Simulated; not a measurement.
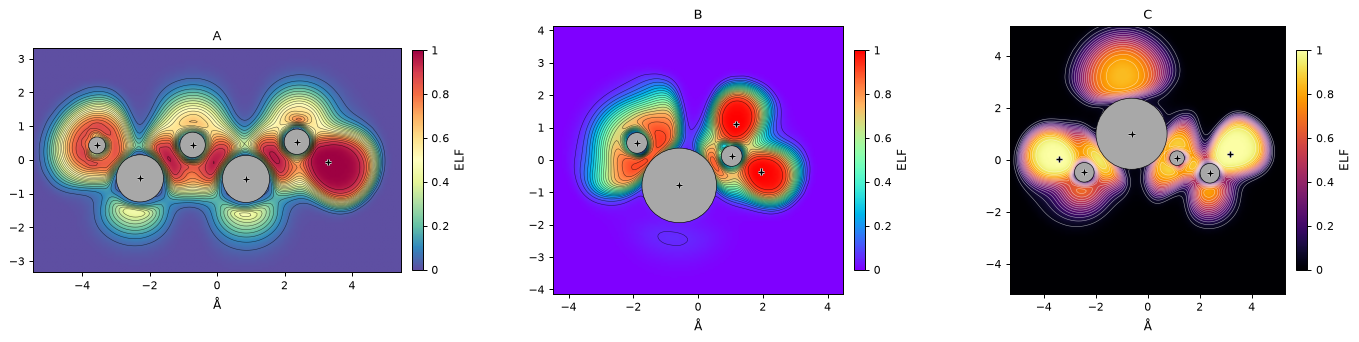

The electron localisation function of 3 systems, each on a plane through atoms (crosses mark nuclei in the plane; grey discs cover the cores).

Computed with an electronic-structure code, RKS PBE0-D4/def2-TZVPP.

System 1: C2H6ClOY (SMILES C[O][Y]([CH3])[Cl]), the plane of atoms Y3, C4 and H10. Geometry: PBE0-D4/def2-TZVP; core potentials replace the inner electrons of Y.

```xyz
11

C    -1.8268    1.6459    0.3359
O    -0.7523    0.9213   -0.1656
Y     0.8948    0.0384   -0.8520
C     1.2544   -2.0696    0.1147
Cl    2.8631    1.2436   -1.7771
H    -1.8063    2.6841   -0.0169
H    -1.8114    1.6607    1.4320
H    -2.7782    1.2003    0.0221
H     1.4261   -1.9857    1.1972
H     2.1336   -2.5841   -0.2949
H     0.4029   -2.7548    0.0046
```

System 2: C2H9FSi2 (SMILES C[SiH2]C[SiH2]F), the plane of atoms Si2, C1 and H6. Geometry: PBE0-D4/def2-TZVP.

```xyz
14

C    -0.8402    0.5837    2.2026
Si    0.4091    0.2867    0.8446
C    -0.4270   -0.2659   -0.7441
Si    0.7179   -0.5859   -2.1621
F    -0.1207   -1.0500   -3.4495
H    -0.3448    0.9038    3.1221
H    -1.4022   -0.3278    2.4202
H    -1.5520    1.3605    1.9132
H     1.3826   -0.7582    1.2697
H     1.1777    1.5355    0.5798
H    -1.1481    0.5041   -1.0420
H    -0.9939   -1.1809   -0.5370
H     1.6716   -1.6781   -1.8459
H     1.4569    0.6434   -2.5429
```

System 3: Cl2H4N2Ti (SMILES [NH2][Ti]([NH2])([Cl])[Cl]), the plane of atoms N1, Ti2 and N3. Geometry: PBE0-D4/def2-TZVP.

```xyz
9

N    -1.1626    0.8894   -0.5362
Ti    0.4017   -0.1070   -0.4556
N     0.5132   -0.7196    1.2872
Cl    0.2480   -1.8173   -1.8469
Cl    2.1235    1.2037   -0.9054
H    -1.8083    1.0537    0.2215
H    -1.4737    1.3472   -1.3836
H     1.0480   -0.2634    2.0146
H     0.1987   -1.6330    1.5874
```

### Match each panel to its system.

Panel A is system 2, C2H9FSi2: the plane holds C, Si, F and H. Si–F (1.61 Å): the ELF peaks at about 0.85 in the valence shell of F, 0.6 Å from its nucleus, and is about 0.55 at the midpoint. Panel B is system 3, Cl2H4N2Ti: the plane holds N, Ti and H. Ti–N (1.85 Å): the ELF peaks at about 0.90 in the valence shell of N, 0.6 Å from its nucleus, and is about 0.40 at the midpoint. Panel C is system 1, C2H6ClOY: the plane holds C, O, Y and H. C–O (1.39 Å): the ELF peaks at about 0.85 between the atoms; a polar covalent bond.

Cost: 3 timed runs behind this (PBE0-D4/def2-TZVPP single point; inputs of 9 to 14 atoms) needed 1.4 to 4.5 s of wall time each, on 4 threads of various AMD EPYC, Arm Neoverse and Intel Xeon processors. Launch command: `dft run in.yaml --threads 4 --pin off --events-out ev --progress --plain --max-ram 10444MiB`. The hosts were shared with other jobs. The program was a development build.
